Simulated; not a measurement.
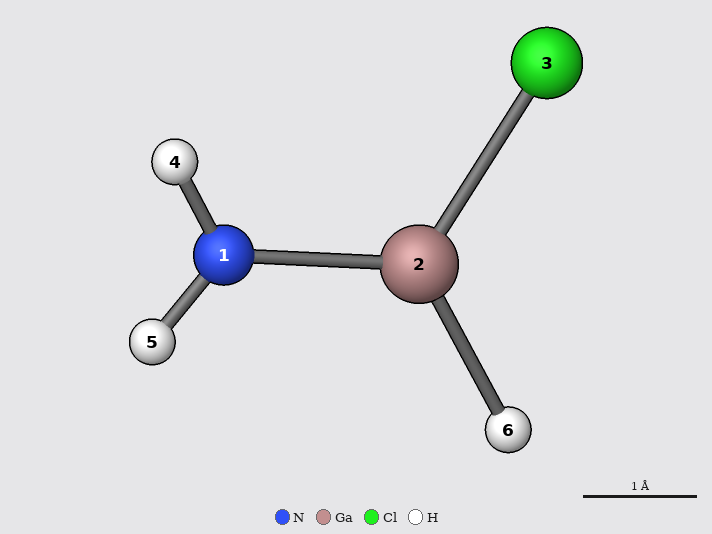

Source: calculation with the program.

The view is orthographic, and the bar gives the scale. Geometry: relaxed with PBE0-D4/def2-TZVP with one coordinate held away from its value at the minimum.

Give an XYZ file in the frame of the picture: x to the right, y up, z towards the viewer, origin at the mean of the atomic positions.

```xyz
6
ClGaH3N
N   -1.01  -0.02   0.24
Ga   0.73  -0.10  -0.21
Cl   1.86   1.69   0.08
H   -1.45   0.81   0.60
H   -1.65  -0.79   0.15
H    1.52  -1.58  -0.86
```

Time and hardware: the run behind this (6 atoms in its input) took 18 s (wall time) on 2 threads (processor not recorded). The program was a development build.
